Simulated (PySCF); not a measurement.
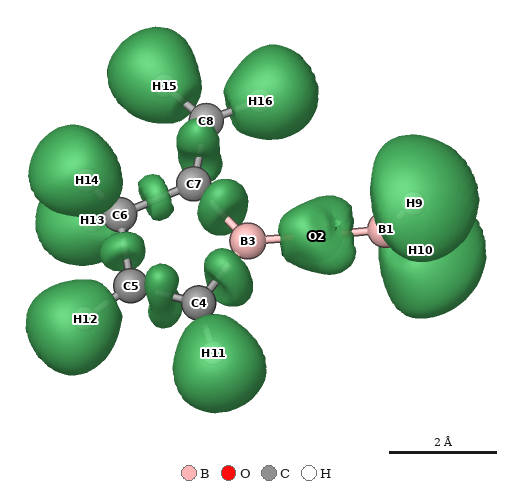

Figure 1: C$_{5}$H$_{8}$B$_{2}$O (SMILES BOB1C=CCC1=C). Isosurface of the ELF at 0.8 (green), seen at a tilt. Only the valence region is drawn (cores and ρ < 0.01 e/Å³ removed).

Geometry: GFN2-xTB.

The calculation used PySCF 2.14.0, PBE0/pcSseg-1, SCF density, gas phase, non-relativistic.

The calculation's input:

```
{"job": {"kind": "nmr", "xc": "PBE0", "basis": "pcSseg-1"}, "charge": 0, "multiplicity": 1}
B      3.005234     0.799818     0.105249
O      1.825201     0.267436     0.093512
B      0.625151    -0.240168     0.078225
C      0.183419    -1.739313     0.144589
C     -1.148913    -1.805577     0.101619
C     -1.849546    -0.485321     0.004157
C     -0.745062     0.548636    -0.012073
C     -0.963031     1.855688    -0.087591
H      3.503412     1.094247     1.135929
H      3.574437     0.983040    -0.914297
H      0.797097    -2.624617     0.215119
H     -1.732524    -2.715063     0.132219
H     -2.459358    -0.432770    -0.902642
H     -2.523355    -0.337025     0.853130
H     -1.954698     2.281651    -0.144323
H     -0.145064     2.558283    -0.096137
```

Run with:

```sh
OMP_NUM_THREADS=1 python probes_run.py task.json out
```

**Describe the localisation domains.**

At this value the surface marks out two regions between bonded B–C atoms (shared pairs), four regions between bonded C–C atoms (shared pairs), eight regions around hydrogen nuclei and one region on O in which the atom's valence shell and bonds are merged.

Values along some short contacts:
B–O (1.29 Å): the ELF peaks at about 0.90 between the atoms, as expected for a short, strongly polar bond. C–C (1.33 Å): the ELF peaks at about 0.95 between the atoms; a short, multiple covalent bond.

The PBE0/pcSseg-1 NMR shielding run behind this (16 atoms in its input) took 32 s on one thread of Arm Neoverse V1, with a peak memory of 0.79 GiB. The host was shared, so the time is rough.
